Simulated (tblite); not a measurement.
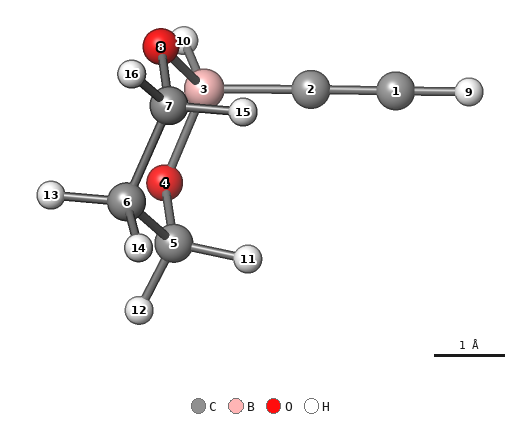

Figure 1. The structure as given in the input (ball-and-stick view, seen at a tilt; atoms are numbered from 1 in the order of the input).

## C$_{5}$H$_{8}$BO$_{2}$ (charge −1): geometry relaxation

C$_{5}$H$_{8}$BO$_{2}$, charge −1, SMILES C#C[BH-]1OCCCO1, computed with GFN2-xTB geometry optimisation, gas phase (tblite 0.8.0).

## Input
```
{"job": {"xc": "GFN2-xTB", "basis": "xTB", "kind": "relax"}, "charge": -1, "multiplicity": 1}
C      2.955100     0.429900     0.328700
C      1.949200     0.369100    -0.360600
B      0.680900     0.272500    -1.223500
O      0.063600    -1.085400    -1.196100
C     -0.534400    -1.365100     0.072900
C     -1.591900    -0.316600     0.422700
C     -0.926200     1.065800     0.392900
O     -0.322400     1.333100    -0.852800
H      3.822500     0.489200     0.928600
H      1.003900     0.482900    -2.345600
H      0.235500    -1.436900     0.863900
H     -1.033100    -2.358300     0.010800
H     -2.422400    -0.348400    -0.303200
H     -1.991200    -0.521200     1.435600
H     -0.185700     1.167600     1.221700
H     -1.711100     1.830900     0.592600
```

The first line tells a small driver script what to run in tblite; the rest is the geometry in Å.

Run on 1 CPU thread, shared host.

Launch command:
```bash
OMP_NUM_THREADS=1 python <driver script> task.json out
```

## The program's output
```
step      E/eV     max force
  0    -662.24143    3.096
  1    -662.20832    7.200
  2    -662.37656    0.555
  3    -662.39078    0.349
  4    -662.40058    0.253
  5    -662.40723    0.227
  6    -662.40943    0.153
  7    -662.41139    0.117
  8    -662.41244    0.100
  9    -662.41323    0.062
 10    -662.41382    0.057
 11    -662.41427    0.042
 12    -662.41455    0.037
 13    -662.41478    0.042
 14    -662.41509    0.042
 15    -662.41549    0.064
 16    -662.41591    0.067
 17    -662.41631    0.043
 18    -662.41670    0.054
 19    -662.41713    0.050
 20    -662.41758    0.075
 21    -662.41790    0.068
 22    -662.41809    0.038
 23    -662.41824    0.027
 24    -662.41838    0.038
 25    -662.41854    0.049
 26    -662.41868    0.040
 27    -662.41880    0.028
 28    -662.41889    0.028
 29    -662.41898    0.038
 30    -662.41907    0.037
 31    -662.41913    0.022
 32    -662.41918    0.017
 33    -662.41921    0.012
 34    -662.41923    0.014
 35    -662.41925    0.012
 36    -662.41927    0.013
 37    -662.41930    0.013
 38    -662.41933    0.018
 39    -662.41937    0.018
 40    -662.41942    0.018
 41    -662.41947    0.021
 42    -662.41953    0.021
 43    -662.41961    0.024
 44    -662.41971    0.037
 45    -662.41983    0.039
 46    -662.41992    0.023
 47    -662.41997    0.015
 48    -662.41999    0.009
 49    -662.42000    0.010
 50    -662.42001    0.008
 51    -662.42001    0.008
 52    -662.42002    0.007
 53    -662.42003    0.008
 54    -662.42003    0.008
 55    -662.42004    0.006
 56    -662.42004    0.006
 57    -662.42005    0.005
 58    -662.42005    0.004
 59    -662.42005    0.004
 60    -662.42005    0.003
 61    -662.42005    0.002
```

## Trajectory as extended XYZ (Å, eV, eV/Å), 12 frames, from step=0 to step=61
```
16
Properties=species:S:1:pos:R:3:forces:R:3 step=0 energy=-662.24143
C     2.9551    0.4299    0.3287   -1.5010  -0.0970  -0.9310
C     1.9492    0.3691   -0.3606    2.3620   0.0480   2.0010
B     0.6809    0.2725   -1.2235   -0.5110   0.1430  -0.7890
O     0.0636   -1.0854   -1.1961   -0.7020  -0.7350   1.4880
C    -0.5344   -1.3651    0.0729    0.1820  -0.1590  -1.3940
C    -1.5919   -0.3166    0.4227    0.0910  -0.0020   0.4810
C    -0.9262    1.0658    0.3929    0.1040   0.4890  -0.6510
O    -0.3224    1.3331   -0.8528   -0.7170   0.0490   1.1590
H     3.8225    0.4892    0.9286    0.0820   0.0190  -0.0150
H     1.0039    0.4829   -2.3456   -0.0540   0.0790  -0.6280
H     0.2355   -1.4369    0.8639   -0.0630   0.2240  -0.0610
H    -1.0331   -2.3583    0.0108    0.2200   0.1440  -0.1220
H    -2.4224   -0.3484   -0.3032    0.3820   0.0090   0.1730
H    -1.9912   -0.5212    1.4356    0.0160   0.0770  -0.2690
H    -0.1857    1.1676    1.2217   -0.0940  -0.2730  -0.2120
H    -1.7111    1.8309    0.5926    0.2040  -0.0140  -0.2300
16
Properties=species:S:1:pos:R:3:forces:R:3 step=5 energy=-662.40723
C     2.9607    0.4298    0.3424    0.1470   0.0050   0.1730
C     1.9619    0.3618   -0.3224   -0.1250  -0.0230  -0.0080
B     0.6672    0.2802   -1.2439    0.0310  -0.0070  -0.0440
O     0.0501   -1.1093   -1.1675    0.0000   0.0820   0.0090
C    -0.5365   -1.3684    0.0535    0.0520  -0.0180  -0.1210
C    -1.5827   -0.3149    0.4362   -0.0450  -0.0220   0.0500
C    -0.9309    1.0725    0.3896    0.0490   0.0570  -0.1030
O    -0.3433    1.3393   -0.8296    0.0040  -0.0700  -0.0110
H     3.8383    0.4911    0.9339   -0.0250  -0.0020  -0.0340
H     0.9875    0.4861   -2.3886   -0.1660  -0.0160   0.0050
H     0.2252   -1.4197    0.8580    0.0290   0.0550   0.0700
H    -1.0232   -2.3614   -0.0016    0.0210  -0.0170  -0.0160
H    -2.3962   -0.3465   -0.2916   -0.0120   0.0100  -0.0580
H    -1.9913   -0.5187    1.4312   -0.0060  -0.0050   0.0640
H    -0.1898    1.1458    1.2124    0.0340  -0.0720   0.0430
H    -1.7047    1.8415    0.5768    0.0150   0.0430  -0.0180
16
Properties=species:S:1:pos:R:3:forces:R:3 step=11 energy=-662.41427
C     2.9566    0.4278    0.3588    0.0170  -0.0020   0.0280
C     1.9607    0.3597   -0.3128   -0.0100   0.0030  -0.0410
B     0.6688    0.2792   -1.2438   -0.0320   0.0070  -0.0220
O     0.0504   -1.1023   -1.1692    0.0070  -0.0330   0.0230
C    -0.5325   -1.3650    0.0502   -0.0120  -0.0060  -0.0010
C    -1.5868   -0.3157    0.4360    0.0020   0.0010   0.0000
C    -0.9270    1.0711    0.3851   -0.0040   0.0030   0.0010
O    -0.3422    1.3321   -0.8338   -0.0050   0.0230   0.0310
H     3.8425    0.4911    0.9357   -0.0190  -0.0050   0.0160
H     0.9525    0.4839   -2.3941    0.0110   0.0030  -0.0180
H     0.2262   -1.4063    0.8623    0.0020   0.0290  -0.0100
H    -1.0110   -2.3619   -0.0075    0.0170  -0.0100   0.0150
H    -2.3973   -0.3455   -0.2972    0.0010  -0.0060   0.0170
H    -1.9901   -0.5184    1.4359   -0.0040   0.0050  -0.0390
H    -0.1857    1.1301    1.2119    0.0160  -0.0210  -0.0150
H    -1.6927    1.8492    0.5709    0.0130   0.0090   0.0140
16
Properties=species:S:1:pos:R:3:forces:R:3 step=16 energy=-662.41591
C     2.9477    0.4254    0.3668   -0.0440  -0.0010  -0.0500
C     1.9637    0.3618   -0.3241    0.0160   0.0020   0.0210
B     0.6635    0.2800   -1.2489    0.0540   0.0010   0.0010
O     0.0539   -1.1066   -1.1673   -0.0180   0.0270  -0.0270
C    -0.5313   -1.3643    0.0513    0.0140   0.0180   0.0130
C    -1.5886   -0.3153    0.4312   -0.0030  -0.0010   0.0010
C    -0.9246    1.0703    0.3860    0.0090  -0.0150   0.0080
O    -0.3405    1.3363   -0.8311   -0.0060  -0.0200  -0.0340
H     3.8332    0.4883    0.9449   -0.0320  -0.0080   0.0170
H     0.9419    0.4840   -2.4002    0.0020   0.0020  -0.0250
H     0.2285   -1.3897    0.8625   -0.0040  -0.0020   0.0140
H    -1.0001   -2.3665    0.0002    0.0050   0.0160   0.0240
H    -2.4021   -0.3473   -0.2977    0.0160   0.0110  -0.0310
H    -1.9937   -0.5177    1.4284   -0.0110  -0.0070   0.0320
H    -0.1768    1.1157    1.2078   -0.0070  -0.0050   0.0090
H    -1.6824    1.8546    0.5788    0.0100  -0.0190   0.0260
16
Properties=species:S:1:pos:R:3:forces:R:3 step=22 energy=-662.41809
C     2.9334    0.4229    0.3677   -0.0030   0.0010  -0.0050
C     1.9628    0.3646   -0.3412   -0.0100  -0.0030   0.0000
B     0.6639    0.2818   -1.2624   -0.0370  -0.0080   0.0040
O     0.0513   -1.1048   -1.1689    0.0010  -0.0010  -0.0040
C    -0.5261   -1.3569    0.0554    0.0130  -0.0110   0.0010
C    -1.5915   -0.3154    0.4282    0.0130   0.0020   0.0010
C    -0.9176    1.0642    0.3878    0.0100   0.0140   0.0060
O    -0.3426    1.3344   -0.8337   -0.0060   0.0040  -0.0050
H     3.8041    0.4805    0.9675   -0.0070  -0.0030   0.0130
H     0.9315    0.4846   -2.4184   -0.0100  -0.0070   0.0210
H     0.2330   -1.3651    0.8673    0.0270   0.0030  -0.0020
H    -0.9816   -2.3649    0.0204   -0.0120  -0.0080  -0.0120
H    -2.3976   -0.3448   -0.3092    0.0160   0.0060  -0.0100
H    -2.0027   -0.5185    1.4237   -0.0070  -0.0010  -0.0010
H    -0.1642    1.0929    1.2044    0.0260   0.0060   0.0040
H    -1.6636    1.8536    0.6000   -0.0140   0.0060  -0.0100
16
Properties=species:S:1:pos:R:3:forces:R:3 step=27 energy=-662.41880
C     2.9273    0.4223    0.3662   -0.0060  -0.0040   0.0220
C     1.9580    0.3644   -0.3445   -0.0130  -0.0010   0.0040
B     0.6574    0.2809   -1.2646    0.0130   0.0050  -0.0050
O     0.0486   -1.1055   -1.1701    0.0010  -0.0070   0.0050
C    -0.5217   -1.3568    0.0577   -0.0080   0.0000  -0.0060
C    -1.5877   -0.3148    0.4285    0.0040   0.0000   0.0050
C    -0.9134    1.0648    0.3905   -0.0060  -0.0010  -0.0050
O    -0.3465    1.3346   -0.8351    0.0060   0.0020   0.0100
H     3.7904    0.4768    0.9778   -0.0080   0.0000  -0.0090
H     0.9245    0.4825   -2.4192   -0.0080   0.0020  -0.0140
H     0.2423   -1.3588    0.8661   -0.0040  -0.0190  -0.0180
H    -0.9781   -2.3647    0.0238    0.0100  -0.0020   0.0140
H    -2.3877   -0.3415   -0.3161    0.0130   0.0000   0.0060
H    -2.0071   -0.5188    1.4208    0.0040   0.0010  -0.0090
H    -0.1538    1.0901    1.2027   -0.0090   0.0230  -0.0140
H    -1.6602    1.8535    0.6041    0.0090   0.0010   0.0130
16
Properties=species:S:1:pos:R:3:forces:R:3 step=33 energy=-662.41921
C     2.9181    0.4203    0.3715   -0.0120  -0.0020   0.0020
C     1.9530    0.3640   -0.3453    0.0070   0.0000  -0.0030
B     0.6543    0.2808   -1.2678    0.0120   0.0010   0.0020
O     0.0474   -1.1069   -1.1718   -0.0080  -0.0020  -0.0050
C    -0.5191   -1.3574    0.0580    0.0030  -0.0010   0.0030
C    -1.5836   -0.3142    0.4289    0.0030   0.0010  -0.0010
C    -0.9107    1.0660    0.3913    0.0020   0.0010   0.0020
O    -0.3476    1.3359   -0.8360   -0.0090   0.0020  -0.0060
H     3.7807    0.4745    0.9834   -0.0060  -0.0010   0.0010
H     0.9177    0.4818   -2.4236    0.0030   0.0020  -0.0010
H     0.2486   -1.3605    0.8620    0.0030   0.0000   0.0060
H    -0.9742   -2.3661    0.0298   -0.0040   0.0020  -0.0060
H    -2.3793   -0.3397   -0.3199   -0.0040  -0.0010   0.0050
H    -2.0083   -0.5189    1.4184    0.0100   0.0010   0.0040
H    -0.1482    1.0950    1.1995    0.0030  -0.0020   0.0050
H    -1.6565    1.8543    0.6101   -0.0020  -0.0010  -0.0070
16
Properties=species:S:1:pos:R:3:forces:R:3 step=38 energy=-662.41933
C     2.9121    0.4187    0.3758    0.0030   0.0010  -0.0060
C     1.9522    0.3636   -0.3478   -0.0040   0.0000   0.0020
B     0.6543    0.2811   -1.2699   -0.0170  -0.0040  -0.0030
O     0.0456   -1.1070   -1.1733    0.0140   0.0070   0.0000
C    -0.5176   -1.3575    0.0581    0.0010   0.0020  -0.0070
C    -1.5811   -0.3139    0.4298   -0.0020  -0.0010   0.0050
C    -0.9094    1.0665    0.3912    0.0000   0.0000  -0.0050
O    -0.3492    1.3359   -0.8376    0.0150  -0.0020   0.0000
H     3.7754    0.4736    0.9864   -0.0030  -0.0020   0.0120
H     0.9173    0.4827   -2.4258    0.0000  -0.0010   0.0020
H     0.2511   -1.3616    0.8616   -0.0020   0.0010  -0.0100
H    -0.9743   -2.3655    0.0295    0.0000   0.0000  -0.0010
H    -2.3778   -0.3399   -0.3180   -0.0030  -0.0010   0.0060
H    -2.0040   -0.5184    1.4197    0.0010  -0.0010   0.0150
H    -0.1462    1.0966    1.1993   -0.0020   0.0010  -0.0090
H    -1.6561    1.8540    0.6095   -0.0010   0.0010  -0.0010
16
Properties=species:S:1:pos:R:3:forces:R:3 step=44 energy=-662.41971
C     2.8962    0.4146    0.3851    0.0260   0.0040   0.0070
C     1.9474    0.3627   -0.3531   -0.0060   0.0000   0.0020
B     0.6512    0.2811   -1.2777    0.0230   0.0100   0.0010
O     0.0453   -1.1062   -1.1795   -0.0270  -0.0030   0.0050
C    -0.5134   -1.3569    0.0542   -0.0090  -0.0030   0.0010
C    -1.5744   -0.3136    0.4357    0.0060   0.0020  -0.0050
C    -0.9053    1.0683    0.3875   -0.0060   0.0000   0.0020
O    -0.3487    1.3365   -0.8433   -0.0230  -0.0090   0.0050
H     3.7518    0.4680    1.0070   -0.0080  -0.0030   0.0040
H     0.9143    0.4843   -2.4329   -0.0020  -0.0050  -0.0070
H     0.2591   -1.3637    0.8532    0.0050  -0.0010  -0.0010
H    -0.9730   -2.3635    0.0261    0.0060  -0.0070  -0.0010
H    -2.3789   -0.3424   -0.3040   -0.0050  -0.0010   0.0180
H    -1.9856   -0.5166    1.4324    0.0130   0.0050  -0.0340
H    -0.1395    1.1026    1.1926    0.0020   0.0050  -0.0010
H    -1.6540    1.8538    0.6053    0.0030   0.0070   0.0040
16
Properties=species:S:1:pos:R:3:forces:R:3 step=49 energy=-662.42000
C     2.8876    0.4125    0.3911   -0.0050   0.0010   0.0010
C     1.9442    0.3622   -0.3543    0.0040   0.0010   0.0020
B     0.6506    0.2819   -1.2832   -0.0030  -0.0020   0.0020
O     0.0414   -1.1052   -1.1851   -0.0010   0.0010  -0.0050
C    -0.5111   -1.3573    0.0508    0.0010   0.0010  -0.0020
C    -1.5685   -0.3131    0.4393   -0.0020  -0.0010   0.0010
C    -0.9029    1.0701    0.3847    0.0000   0.0000  -0.0010
O    -0.3516    1.3357   -0.8487   -0.0030   0.0030  -0.0060
H     3.7341    0.4631    1.0251    0.0050  -0.0010   0.0000
H     0.9122    0.4842   -2.4391    0.0040  -0.0030   0.0050
H     0.2660   -1.3666    0.8457    0.0000   0.0020  -0.0030
H    -0.9713   -2.3637    0.0234    0.0020   0.0000   0.0020
H    -2.3819   -0.3445   -0.2900   -0.0010   0.0020  -0.0030
H    -1.9694   -0.5149    1.4390   -0.0010  -0.0030   0.0090
H    -0.1345    1.1095    1.1871    0.0010  -0.0010  -0.0040
H    -1.6524    1.8550    0.6028    0.0010   0.0000   0.0030
16
Properties=species:S:1:pos:R:3:forces:R:3 step=55 energy=-662.42004
C     2.8861    0.4125    0.3930   -0.0020  -0.0010  -0.0010
C     1.9436    0.3624   -0.3536   -0.0050  -0.0010   0.0040
B     0.6502    0.2819   -1.2835   -0.0040  -0.0010   0.0000
O     0.0399   -1.1048   -1.1866    0.0030   0.0050   0.0000
C    -0.5112   -1.3570    0.0499    0.0020   0.0000   0.0000
C    -1.5684   -0.3132    0.4402    0.0020   0.0000  -0.0020
C    -0.9030    1.0702    0.3840    0.0020   0.0000   0.0000
O    -0.3534    1.3357   -0.8505    0.0040  -0.0050  -0.0010
H     3.7330    0.4623    1.0268    0.0000   0.0000  -0.0020
H     0.9139    0.4832   -2.4387    0.0020   0.0020   0.0000
H     0.2672   -1.3658    0.8435    0.0010   0.0020   0.0010
H    -0.9705   -2.3638    0.0233   -0.0020   0.0000   0.0010
H    -2.3826   -0.3443   -0.2884   -0.0020  -0.0010   0.0030
H    -1.9673   -0.5155    1.4410   -0.0010   0.0010  -0.0030
H    -0.1331    1.1099    1.1847    0.0020  -0.0010   0.0000
H    -1.6520    1.8553    0.6034   -0.0010   0.0000   0.0010
16
Properties=species:S:1:pos:R:3:forces:R:3 step=61 energy=-662.42005
C     2.8849    0.4123    0.3938    0.0020   0.0000   0.0010
C     1.9417    0.3623   -0.3519   -0.0010   0.0000   0.0000
B     0.6498    0.2819   -1.2836    0.0010   0.0010   0.0000
O     0.0395   -1.1045   -1.1874   -0.0010  -0.0020   0.0010
C    -0.5109   -1.3568    0.0494   -0.0010   0.0000   0.0000
C    -1.5682   -0.3132    0.4403   -0.0010   0.0000   0.0000
C    -0.9027    1.0702    0.3835   -0.0010   0.0000   0.0000
O    -0.3541    1.3353   -0.8516   -0.0010   0.0010   0.0010
H     3.7324    0.4620    1.0267   -0.0010   0.0000   0.0000
H     0.9157    0.4833   -2.4384    0.0000   0.0020   0.0000
H     0.2679   -1.3649    0.8426    0.0000  -0.0010   0.0000
H    -0.9703   -2.3636    0.0234    0.0010   0.0000   0.0000
H    -2.3835   -0.3446   -0.2869    0.0010  -0.0010  -0.0010
H    -1.9663   -0.5154    1.4414    0.0020   0.0010   0.0000
H    -0.1318    1.1096    1.1834    0.0000  -0.0010  -0.0010
H    -1.6515    1.8552    0.6037    0.0010   0.0010   0.0000
```

## Key numbers

- outcome: converged
- total energy: −662.4201 eV
- peak memory: 0.18 GiB

Timing: the GFN2-xTB geometry optimisation behind this (16 atoms in its input) took 0.32 s on one thread of Arm Neoverse V1. The machine was shared with other jobs, which can slow a run.
